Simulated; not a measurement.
## Run report: SiCl$_{3}$F, molecular dynamics (part 1 of 4)

The run: molecular dynamics of SiCl$_{3}$F. Method and program: RKS PBE-D4/STO-3G.

It belongs to a series of runs on one base structure; here: dynamics from the start. Figures and captions count atoms from 1; the log counts them from 0 in places.

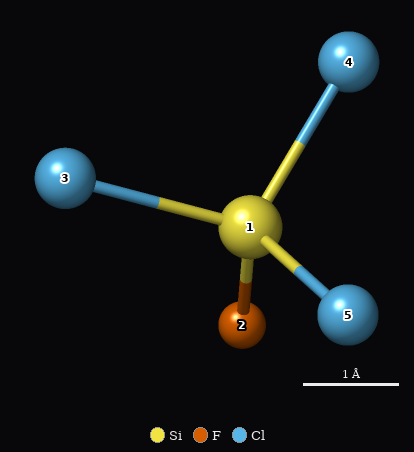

Fig. 1: The starting structure (ball-and-stick view, seen at a tilt; atoms are numbered from 1 in the order of the input).

Input:
```yaml
crystal:
  periodic: [false, false, false]
  atoms:
    - { symbol: Si, position_ang: [0.000481, 0.0, -0.013465] }
    - { symbol: F, position_ang: [0.000157, 0.0, 1.612663] }
    - { symbol: Cl, position_ang: [1.989597, 0.0, -0.712126] }
    - { symbol: Cl, position_ang: [-0.994017, 1.722479, -0.712486] }
    - { symbol: Cl, position_ang: [-0.994017, -1.722479, -0.712486] }
basis:
  gaussian: { orbitals: STO-3G }
hamiltonian:
  xc: pbe
  dispersion: d4
md:
  timestep: 2.0
  n_steps: 250
  ensemble: nve
  temperature: 300.0
  initial_velocities: maxwell_boltzmann
  seed: 991206
```

Hardware: 1 thread of Arm Neoverse V2, 24 GiB of memory available, shared host.

Launched with:
```bash
dft run input.yaml --threads 1 --pin off --max-ram 2048MiB --backend cpu --events-out ev --progress --plain --runs-dir out
```

Log:
```
Engine: dft, aarch64-unknown-linux-gnu
Functional definition: PBE
  parameter kappa = 0.804
  parameter beta = 0.06672455060314922
  exchange = pbe_x(kappa = kappa, mu = beta*pi^2/3)
  correlation = pbe_c(beta = beta)
520 factors; integrals over basis functions are off by at most 8.6e-6 eV
mean field evaluation 1: about -47598.0492 eV, gradient 3.6e1 eV
mean field evaluation 2: about -47592.3657 eV, gradient 5.5e1 eV
mean field evaluation 4: about -47603.6797 eV, gradient 5.0e0 eV
mean field evaluation 8: about -47603.7644 eV, gradient 2.8e-2 eV
mean field -47603.76436018 eV, -1749.4060732462 hartree, gradient 3.5e-5 eV, S^2 0.000000; 0 other end points of the search recorded, 0 dependent functions left out
the calculation of the forces begins
reference -47603.76437755 eV, -1749.4060738847 hartree; 37, 37 occupied and 4, 4 virtual orbitals, 520 factors
md step     0: t =     0.00 fs  T =   300.0 K  F+E_penalty+E_count = -47603.97382851 eV  E_kin = 0.116334 eV  conserved = -47603.85749451 eV  (22 SCF iters)
these checks for a lower state are left out or cut short: starts, cluster_reference, orbital_swaps, neighbouring_geometries, increment
520 factors; integrals over basis functions are off by at most 8.4e-6 eV
mean field evaluation 16: about -47603.7684 eV, gradient 9.0e-4 eV
mean field -47603.76136274 eV, -1749.4059630922 hartree, gradient 7.3e-5 eV, S^2 0.000000; 0 other end points of the search recorded, 0 dependent functions left out
the calculation of the forces begins
reference -47603.76138014 eV, -1749.4059637316 hartree; 37, 37 occupied and 4, 4 virtual orbitals, 520 factors
md step     1: t =     2.00 fs  T =   290.6 K  F+E_penalty+E_count = -47603.97011257 eV  E_kin = 0.112702 eV  conserved = -47603.85741096 eV  (21 SCF iters)
[... from here on the SCF iterations and repeated set-up lines of each step are left out, up to the last step ...]
md step     2: t =     4.00 fs  T =   265.2 K  F+E_penalty+E_count = -47603.96010517 eV  E_kin = 0.102855 eV  conserved = -47603.85724968 eV  (21 SCF iters)
md step     3: t =     6.00 fs  T =   230.0 K  F+E_penalty+E_count = -47603.94624777 eV  E_kin = 0.089179 eV  conserved = -47603.85706904 eV  (21 SCF iters)
md step     4: t =     8.00 fs  T =   191.9 K  F+E_penalty+E_count = -47603.93133230 eV  E_kin = 0.074409 eV  conserved = -47603.85692298 eV  (21 SCF iters)
md step     5: t =    10.00 fs  T =   156.9 K  F+E_penalty+E_count = -47603.91767621 eV  E_kin = 0.060840 eV  conserved = -47603.85683654 eV  (21 SCF iters)
md step     6: t =    12.00 fs  T =   128.5 K  F+E_penalty+E_count = -47603.90663778 eV  E_kin = 0.049817 eV  conserved = -47603.85682089 eV  (21 SCF iters)
md step     7: t =    14.00 fs  T =   107.3 K  F+E_penalty+E_count = -47603.89848232 eV  E_kin = 0.041623 eV  conserved = -47603.85685954 eV  (21 SCF iters)
md step     8: t =    16.00 fs  T =    92.1 K  F+E_penalty+E_count = -47603.89263555 eV  E_kin = 0.035718 eV  conserved = -47603.85691787 eV  (21 SCF iters)
md step     9: t =    18.00 fs  T =    80.6 K  F+E_penalty+E_count = -47603.88821602 eV  E_kin = 0.031260 eV  conserved = -47603.85695613 eV  (21 SCF iters)
md step    10: t =    20.00 fs  T =    71.5 K  F+E_penalty+E_count = -47603.88467206 eV  E_kin = 0.027730 eV  conserved = -47603.85694195 eV  (21 SCF iters)
md step    11: t =    22.00 fs  T =    65.5 K  F+E_penalty+E_count = -47603.88227314 eV  E_kin = 0.025402 eV  conserved = -47603.85687065 eV  (21 SCF iters)
md step    12: t =    24.00 fs  T =    65.5 K  F+E_penalty+E_count = -47603.88215822 eV  E_kin = 0.025382 eV  conserved = -47603.85677623 eV  (21 SCF iters)
md step    13: t =    26.00 fs  T =    75.0 K  F+E_penalty+E_count = -47603.88579181 eV  E_kin = 0.029071 eV  conserved = -47603.85672035 eV  (19 SCF iters)
md step    14: t =    28.00 fs  T =    96.1 K  F+E_penalty+E_count = -47603.89401337 eV  E_kin = 0.037255 eV  conserved = -47603.85675846 eV  (18 SCF iters)
md step    15: t =    30.00 fs  T =   127.1 K  F+E_penalty+E_count = -47603.90620647 eV  E_kin = 0.049306 eV  conserved = -47603.85690061 eV  (20 SCF iters)
md step    16: t =    32.00 fs  T =   162.6 K  F+E_penalty+E_count = -47603.92015641 eV  E_kin = 0.063056 eV  conserved = -47603.85710016 eV  (20 SCF iters)
md step    17: t =    34.00 fs  T =   194.6 K  F+E_penalty+E_count = -47603.93275856 eV  E_kin = 0.075480 eV  conserved = -47603.85727859 eV  (20 SCF iters)
md step    18: t =    36.00 fs  T =   216.2 K  F+E_penalty+E_count = -47603.94120282 eV  E_kin = 0.083826 eV  conserved = -47603.85737652 eV  (20 SCF iters)
md step    19: t =    38.00 fs  T =   223.3 K  F+E_penalty+E_count = -47603.94395815 eV  E_kin = 0.086591 eV  conserved = -47603.85736741 eV  (20 SCF iters)
md step    20: t =    40.00 fs  T =   216.3 K  F+E_penalty+E_count = -47603.94115753 eV  E_kin = 0.083883 eV  conserved = -47603.85727449 eV  (20 SCF iters)
md step    21: t =    42.00 fs  T =   198.9 K  F+E_penalty+E_count = -47603.93427513 eV  E_kin = 0.077131 eV  conserved = -47603.85714432 eV  (21 SCF iters)
md step    22: t =    44.00 fs  T =   176.3 K  F+E_penalty+E_count = -47603.92538405 eV  E_kin = 0.068355 eV  conserved = -47603.85702909 eV  (20 SCF iters)
md step    23: t =    46.00 fs  T =   153.1 K  F+E_penalty+E_count = -47603.91632734 eV  E_kin = 0.059360 eV  conserved = -47603.85696749 eV  (20 SCF iters)
md step    24: t =    48.00 fs  T =   131.9 K  F+E_penalty+E_count = -47603.90811152 eV  E_kin = 0.051141 eV  conserved = -47603.85697085 eV  (20 SCF iters)
md step    25: t =    50.00 fs  T =   112.7 K  F+E_penalty+E_count = -47603.90073033 eV  E_kin = 0.043712 eV  conserved = -47603.85701821 eV  (21 SCF iters)
md step    26: t =    52.00 fs  T =    94.0 K  F+E_penalty+E_count = -47603.89349945 eV  E_kin = 0.036437 eV  conserved = -47603.85706239 eV  (21 SCF iters)
md step    27: t =    54.00 fs  T =    74.2 K  F+E_penalty+E_count = -47603.88580875 eV  E_kin = 0.028761 eV  conserved = -47603.85704771 eV  (21 SCF iters)
md step    28: t =    56.00 fs  T =    54.3 K  F+E_penalty+E_count = -47603.87798064 eV  E_kin = 0.021038 eV  conserved = -47603.85694263 eV  (21 SCF iters)
md step    29: t =    58.00 fs  T =    38.6 K  F+E_penalty+E_count = -47603.87172233 eV  E_kin = 0.014951 eV  conserved = -47603.85677174 eV  (21 SCF iters)
md step    30: t =    60.00 fs  T =    33.8 K  F+E_penalty+E_count = -47603.86970775 eV  E_kin = 0.013089 eV  conserved = -47603.85661874 eV  (19 SCF iters)
md step    31: t =    62.00 fs  T =    45.7 K  F+E_penalty+E_count = -47603.87428527 eV  E_kin = 0.017704 eV  conserved = -47603.85658159 eV  (18 SCF iters)
md step    32: t =    64.00 fs  T =    75.6 K  F+E_penalty+E_count = -47603.88600240 eV  E_kin = 0.029299 eV  conserved = -47603.85670299 eV  (18 SCF iters)
md step    33: t =    66.00 fs  T =   118.7 K  F+E_penalty+E_count = -47603.90296255 eV  E_kin = 0.046025 eV  conserved = -47603.85693710 eV  (21 SCF iters)
md step    34: t =    68.00 fs  T =   165.9 K  F+E_penalty+E_count = -47603.92151343 eV  E_kin = 0.064333 eV  conserved = -47603.85718042 eV  (21 SCF iters)
md step    35: t =    70.00 fs  T =   207.5 K  F+E_penalty+E_count = -47603.93780890 eV  E_kin = 0.080468 eV  conserved = -47603.85734101 eV  (21 SCF iters)
md step    36: t =    72.00 fs  T =   236.9 K  F+E_penalty+E_count = -47603.94923817 eV  E_kin = 0.091855 eV  conserved = -47603.85738296 eV  (21 SCF iters)
md step    37: t =    74.00 fs  T =   251.9 K  F+E_penalty+E_count = -47603.95501242 eV  E_kin = 0.097684 eV  conserved = -47603.85732892 eV  (21 SCF iters)
md step    38: t =    76.00 fs  T =   254.3 K  F+E_penalty+E_count = -47603.95585661 eV  E_kin = 0.098626 eV  conserved = -47603.85723085 eV  (20 SCF iters)
md step    39: t =    78.00 fs  T =   247.8 K  F+E_penalty+E_count = -47603.95322238 eV  E_kin = 0.096082 eV  conserved = -47603.85714088 eV  (20 SCF iters)
md step    40: t =    80.00 fs  T =   235.7 K  F+E_penalty+E_count = -47603.94848541 eV  E_kin = 0.091397 eV  conserved = -47603.85708840 eV  (20 SCF iters)
md step    41: t =    82.00 fs  T =   220.1 K  F+E_penalty+E_count = -47603.94244360 eV  E_kin = 0.085362 eV  conserved = -47603.85708117 eV  (20 SCF iters)
md step    42: t =    84.00 fs  T =   201.4 K  F+E_penalty+E_count = -47603.93519884 eV  E_kin = 0.078094 eV  conserved = -47603.85710437 eV  (22 SCF iters)
md step    43: t =    86.00 fs  T =   178.7 K  F+E_penalty+E_count = -47603.92640259 eV  E_kin = 0.069278 eV  conserved = -47603.85712442 eV  (20 SCF iters)
md step    44: t =    88.00 fs  T =   151.3 K  F+E_penalty+E_count = -47603.91576159 eV  E_kin = 0.058652 eV  conserved = -47603.85710946 eV  (20 SCF iters)
md step    45: t =    90.00 fs  T =   120.0 K  F+E_penalty+E_count = -47603.90357927 eV  E_kin = 0.046549 eV  conserved = -47603.85703043 eV  (20 SCF iters)
md step    46: t =    92.00 fs  T =    88.3 K  F+E_penalty+E_count = -47603.89113634 eV  E_kin = 0.034243 eV  conserved = -47603.85689316 eV  (20 SCF iters)
md step    47: t =    94.00 fs  T =    61.6 K  F+E_penalty+E_count = -47603.88060777 eV  E_kin = 0.023872 eV  conserved = -47603.85673582 eV  (20 SCF iters)
md step    48: t =    96.00 fs  T =    46.0 K  F+E_penalty+E_count = -47603.87445669 eV  E_kin = 0.017837 eV  conserved = -47603.85661992 eV  (18 SCF iters)
md step    49: t =    98.00 fs  T =    46.1 K  F+E_penalty+E_count = -47603.87448292 eV  E_kin = 0.017883 eV  conserved = -47603.85659953 eV  (18 SCF iters)
md step    50: t =   100.00 fs  T =    62.7 K  F+E_penalty+E_count = -47603.88099669 eV  E_kin = 0.024307 eV  conserved = -47603.85668942 eV  (18 SCF iters)
md step    51: t =   102.00 fs  T =    92.2 K  F+E_penalty+E_count = -47603.89259587 eV  E_kin = 0.035740 eV  conserved = -47603.85685551 eV  (21 SCF iters)
md step    52: t =   104.00 fs  T =   128.1 K  F+E_penalty+E_count = -47603.90669009 eV  E_kin = 0.049655 eV  conserved = -47603.85703481 eV  (21 SCF iters)
md step    53: t =   106.00 fs  T =   163.2 K  F+E_penalty+E_count = -47603.92047029 eV  E_kin = 0.063303 eV  conserved = -47603.85716772 eV  (21 SCF iters)
md step    54: t =   108.00 fs  T =   192.4 K  F+E_penalty+E_count = -47603.93181860 eV  E_kin = 0.074590 eV  conserved = -47603.85722862 eV  (20 SCF iters)
md step    55: t =   110.00 fs  T =   212.8 K  F+E_penalty+E_count = -47603.93975462 eV  E_kin = 0.082532 eV  conserved = -47603.85722283 eV  (20 SCF iters)
md step    56: t =   112.00 fs  T =   224.8 K  F+E_penalty+E_count = -47603.94436266 eV  E_kin = 0.087183 eV  conserved = -47603.85717990 eV  (20 SCF iters)
md step    57: t =   114.00 fs  T =   230.0 K  F+E_penalty+E_count = -47603.94634065 eV  E_kin = 0.089206 eV  conserved = -47603.85713495 eV  (20 SCF iters)
md step    58: t =   116.00 fs  T =   230.3 K  F+E_penalty+E_count = -47603.94642814 eV  E_kin = 0.089309 eV  conserved = -47603.85711892 eV  (20 SCF iters)
md step    59: t =   118.00 fs  T =   226.4 K  F+E_penalty+E_count = -47603.94492054 eV  E_kin = 0.087776 eV  conserved = -47603.85714462 eV  (20 SCF iters)
md step    60: t =   120.00 fs  T =   217.3 K  F+E_penalty+E_count = -47603.94145501 eV  E_kin = 0.084251 eV  conserved = -47603.85720439 eV  (21 SCF iters)
md step    61: t =   122.00 fs  T =   200.9 K  F+E_penalty+E_count = -47603.93516435 eV  E_kin = 0.077902 eV  conserved = -47603.85726203 eV  (21 SCF iters)
md step    62: t =   124.00 fs  T =   175.3 K  F+E_penalty+E_count = -47603.92524698 eV  E_kin = 0.067982 eV  conserved = -47603.85726533 eV  (21 SCF iters)
md step    63: t =   126.00 fs  T =   140.9 K  F+E_penalty+E_count = -47603.91178881 eV  E_kin = 0.054621 eV  conserved = -47603.85716776 eV  (21 SCF iters)
md step    64: t =   128.00 fs  T =   101.8 K  F+E_penalty+E_count = -47603.89645336 eV  E_kin = 0.039488 eV  conserved = -47603.85696526 eV  (21 SCF iters)
md step    65: t =   130.00 fs  T =    66.5 K  F+E_penalty+E_count = -47603.88248907 eV  E_kin = 0.025768 eV  conserved = -47603.85672083 eV  (21 SCF iters)
md step    66: t =   132.00 fs  T =    44.3 K  F+E_penalty+E_count = -47603.87371855 eV  E_kin = 0.017172 eV  conserved = -47603.85654655 eV  (19 SCF iters)
md step    67: t =   134.00 fs  T =    42.0 K  F+E_penalty+E_count = -47603.87283600 eV  E_kin = 0.016302 eV  conserved = -47603.85653413 eV  (18 SCF iters)
md step    68: t =   136.00 fs  T =    60.2 K  F+E_penalty+E_count = -47603.88003409 eV  E_kin = 0.023346 eV  conserved = -47603.85668771 eV  (18 SCF iters)
md step    69: t =   138.00 fs  T =    92.9 K  F+E_penalty+E_count = -47603.89293706 eV  E_kin = 0.036014 eV  conserved = -47603.85692264 eV  (20 SCF iters)
md step    70: t =   140.00 fs  T =   130.9 K  F+E_penalty+E_count = -47603.90788235 eV  E_kin = 0.050757 eV  conserved = -47603.85712557 eV  (20 SCF iters)
md step    71: t =   142.00 fs  T =   166.1 K  F+E_penalty+E_count = -47603.92163804 eV  E_kin = 0.064410 eV  conserved = -47603.85722758 eV  (20 SCF iters)
md step    72: t =   144.00 fs  T =   194.1 K  F+E_penalty+E_count = -47603.93249034 eV  E_kin = 0.075261 eV  conserved = -47603.85722937 eV  (21 SCF iters)
md step    73: t =   146.00 fs  T =   214.3 K  F+E_penalty+E_count = -47603.94029371 eV  E_kin = 0.083118 eV  conserved = -47603.85717589 eV  (21 SCF iters)
md step    74: t =   148.00 fs  T =   228.7 K  F+E_penalty+E_count = -47603.94579149 eV  E_kin = 0.088669 eV  conserved = -47603.85712230 eV  (21 SCF iters)
md step    75: t =   150.00 fs  T =   238.9 K  F+E_penalty+E_count = -47603.94975535 eV  E_kin = 0.092648 eV  conserved = -47603.85710704 eV  (21 SCF iters)
md step    76: t =   152.00 fs  T =   245.6 K  F+E_penalty+E_count = -47603.95237416 eV  E_kin = 0.095234 eV  conserved = -47603.85714021 eV  (21 SCF iters)
md step    77: t =   154.00 fs  T =   247.2 K  F+E_penalty+E_count = -47603.95307531 eV  E_kin = 0.095869 eV  conserved = -47603.85720680 eV  (21 SCF iters)
md step    78: t =   156.00 fs  T =   241.1 K  F+E_penalty+E_count = -47603.95076173 eV  E_kin = 0.093488 eV  conserved = -47603.85727364 eV  (21 SCF iters)
md step    79: t =   158.00 fs  T =   224.5 K  F+E_penalty+E_count = -47603.94434978 eV  E_kin = 0.087051 eV  conserved = -47603.85729919 eV  (21 SCF iters)
md step    80: t =   160.00 fs  T =   196.4 K  F+E_penalty+E_count = -47603.93343082 eV  E_kin = 0.076179 eV  conserved = -47603.85725201 eV  (21 SCF iters)
md step    81: t =   162.00 fs  T =   159.0 K  F+E_penalty+E_count = -47603.91879105 eV  E_kin = 0.061674 eV  conserved = -47603.85711719 eV  (21 SCF iters)
md step    82: t =   164.00 fs  T =   117.7 K  F+E_penalty+E_count = -47603.90255465 eV  E_kin = 0.045629 eV  conserved = -47603.85692597 eV  (21 SCF iters)
md step    83: t =   166.00 fs  T =    79.9 K  F+E_penalty+E_count = -47603.88770842 eV  E_kin = 0.030967 eV  conserved = -47603.85674124 eV  (21 SCF iters)
md step    84: t =   168.00 fs  T =    52.9 K  F+E_penalty+E_count = -47603.87712928 eV  E_kin = 0.020497 eV  conserved = -47603.85663181 eV  (18 SCF iters)
md step    85: t =   170.00 fs  T =    41.0 K  F+E_penalty+E_count = -47603.87252514 eV  E_kin = 0.015890 eV  conserved = -47603.85663501 eV  (21 SCF iters)
md step    86: t =   172.00 fs  T =    44.2 K  F+E_penalty+E_count = -47603.87386168 eV  E_kin = 0.017127 eV  conserved = -47603.85673471 eV  (19 SCF iters)
md step    87: t =   174.00 fs  T =    58.6 K  F+E_penalty+E_count = -47603.87960169 eV  E_kin = 0.022728 eV  conserved = -47603.85687325 eV  (20 SCF iters)
md step    88: t =   176.00 fs  T =    78.9 K  F+E_penalty+E_count = -47603.88758146 eV  E_kin = 0.030594 eV  conserved = -47603.85698739 eV  (20 SCF iters)
md step    89: t =   178.00 fs  T =   100.4 K  F+E_penalty+E_count = -47603.89598799 eV  E_kin = 0.038947 eV  conserved = -47603.85704099 eV  (20 SCF iters)
md step    90: t =   180.00 fs  T =   120.9 K  F+E_penalty+E_count = -47603.90393455 eV  E_kin = 0.046900 eV  conserved = -47603.85703467 eV  (20 SCF iters)
md step    91: t =   182.00 fs  T =   140.4 K  F+E_penalty+E_count = -47603.91145987 eV  E_kin = 0.054459 eV  conserved = -47603.85700067 eV  (20 SCF iters)
md step    92: t =   184.00 fs  T =   160.1 K  F+E_penalty+E_count = -47603.91906912 eV  E_kin = 0.062092 eV  conserved = -47603.85697719 eV  (20 SCF iters)
md step    93: t =   186.00 fs  T =   180.8 K  F+E_penalty+E_count = -47603.92712083 eV  E_kin = 0.070126 eV  conserved = -47603.85699512 eV  (20 SCF iters)
md step    94: t =   188.00 fs  T =   201.8 K  F+E_penalty+E_count = -47603.93531741 eV  E_kin = 0.078247 eV  conserved = -47603.85707040 eV  (20 SCF iters)
md step    95: t =   190.00 fs  T =   219.9 K  F+E_penalty+E_count = -47603.94247822 eV  E_kin = 0.085285 eV  conserved = -47603.85719368 eV  (20 SCF iters)
md step    96: t =   192.00 fs  T =   230.5 K  F+E_penalty+E_count = -47603.94670785 eV  E_kin = 0.089380 eV  conserved = -47603.85732754 eV  (21 SCF iters)
md step    97: t =   194.00 fs  T =   228.4 K  F+E_penalty+E_count = -47603.94597892 eV  E_kin = 0.088561 eV  conserved = -47603.85741808 eV  (21 SCF iters)
md step    98: t =   196.00 fs  T =   210.4 K  F+E_penalty+E_count = -47603.93899405 eV  E_kin = 0.081586 eV  conserved = -47603.85740786 eV  (21 SCF iters)
md step    99: t =   198.00 fs  T =   177.4 K  F+E_penalty+E_count = -47603.92604396 eV  E_kin = 0.068773 eV  conserved = -47603.85727072 eV  (21 SCF iters)
md step   100: t =   200.00 fs  T =   135.0 K  F+E_penalty+E_count = -47603.90937964 eV  E_kin = 0.052342 eV  conserved = -47603.85703753 eV  (21 SCF iters)
md step   101: t =   202.00 fs  T =    92.6 K  F+E_penalty+E_count = -47603.89270152 eV  E_kin = 0.035906 eV  conserved = -47603.85679578 eV  (21 SCF iters)
md step   102: t =   204.00 fs  T =    59.7 K  F+E_penalty+E_count = -47603.87979638 eV  E_kin = 0.023148 eV  conserved = -47603.85664798 eV  (18 SCF iters)
md step   103: t =   206.00 fs  T =    42.1 K  F+E_penalty+E_count = -47603.87298700 eV  E_kin = 0.016342 eV  conserved = -47603.85664479 eV  (18 SCF iters)
md step   104: t =   208.00 fs  T =    40.3 K  F+E_penalty+E_count = -47603.87236358 eV  E_kin = 0.015610 eV  conserved = -47603.85675397 eV  (19 SCF iters)
md step   105: t =   210.00 fs  T =    50.0 K  F+E_penalty+E_count = -47603.87626774 eV  E_kin = 0.019379 eV  conserved = -47603.85688867 eV  (21 SCF iters)
md step   106: t =   212.00 fs  T =    66.1 K  F+E_penalty+E_count = -47603.88260111 eV  E_kin = 0.025630 eV  conserved = -47603.85697131 eV  (21 SCF iters)
md step   107: t =   214.00 fs  T =    85.2 K  F+E_penalty+E_count = -47603.89001641 eV  E_kin = 0.033038 eV  conserved = -47603.85697867 eV  (21 SCF iters)
md step   108: t =   216.00 fs  T =   106.7 K  F+E_penalty+E_count = -47603.89831424 eV  E_kin = 0.041375 eV  conserved = -47603.85693938 eV  (21 SCF iters)
md step   109: t =   218.00 fs  T =   131.8 K  F+E_penalty+E_count = -47603.90802862 eV  E_kin = 0.051122 eV  conserved = -47603.85690618 eV  (21 SCF iters)
md step   110: t =   220.00 fs  T =   161.7 K  F+E_penalty+E_count = -47603.91962170 eV  E_kin = 0.062697 eV  conserved = -47603.85692435 eV  (20 SCF iters)
md step   111: t =   222.00 fs  T =   195.4 K  F+E_penalty+E_count = -47603.93277534 eV  E_kin = 0.075765 eV  conserved = -47603.85701077 eV  (20 SCF iters)
md step   112: t =   224.00 fs  T =   229.4 K  F+E_penalty+E_count = -47603.94610059 eV  E_kin = 0.088949 eV  conserved = -47603.85715202 eV  (20 SCF iters)
md step   113: t =   226.00 fs  T =   258.0 K  F+E_penalty+E_count = -47603.95735252 eV  E_kin = 0.100046 eV  conserved = -47603.85730667 eV  (20 SCF iters)
md step   114: t =   228.00 fs  T =   275.1 K  F+E_penalty+E_count = -47603.96408458 eV  E_kin = 0.106665 eV  conserved = -47603.85741936 eV  (20 SCF iters)
md step   115: t =   230.00 fs  T =   276.1 K  F+E_penalty+E_count = -47603.96452249 eV  E_kin = 0.107082 eV  conserved = -47603.85744030 eV  (20 SCF iters)
md step   116: t =   232.00 fs  T =   260.4 K  F+E_penalty+E_count = -47603.95833368 eV  E_kin = 0.100984 eV  conserved = -47603.85735008 eV  (20 SCF iters)
md step   117: t =   234.00 fs  T =   231.4 K  F+E_penalty+E_count = -47603.94692386 eV  E_kin = 0.089747 eV  conserved = -47603.85717672 eV  (20 SCF iters)
md step   118: t =   236.00 fs  T =   196.1 K  F+E_penalty+E_count = -47603.93301457 eV  E_kin = 0.076033 eV  conserved = -47603.85698162 eV  (20 SCF iters)
md step   119: t =   238.00 fs  T =   161.9 K  F+E_penalty+E_count = -47603.91963221 eV  E_kin = 0.062787 eV  conserved = -47603.85684474 eV  (20 SCF iters)
md step   120: t =   240.00 fs  T =   134.4 K  F+E_penalty+E_count = -47603.90893694 eV  E_kin = 0.052133 eV  conserved = -47603.85680344 eV  (20 SCF iters)
md step   121: t =   242.00 fs  T =   115.4 K  F+E_penalty+E_count = -47603.90159463 eV  E_kin = 0.044748 eV  conserved = -47603.85684639 eV  (21 SCF iters)
```

Cost: the PBE-D4/STO-3G dynamics run behind this (5 atoms in its input) took 5.8 min on one thread of Arm Neoverse V2. The machine was shared with other jobs. The program was a development build.
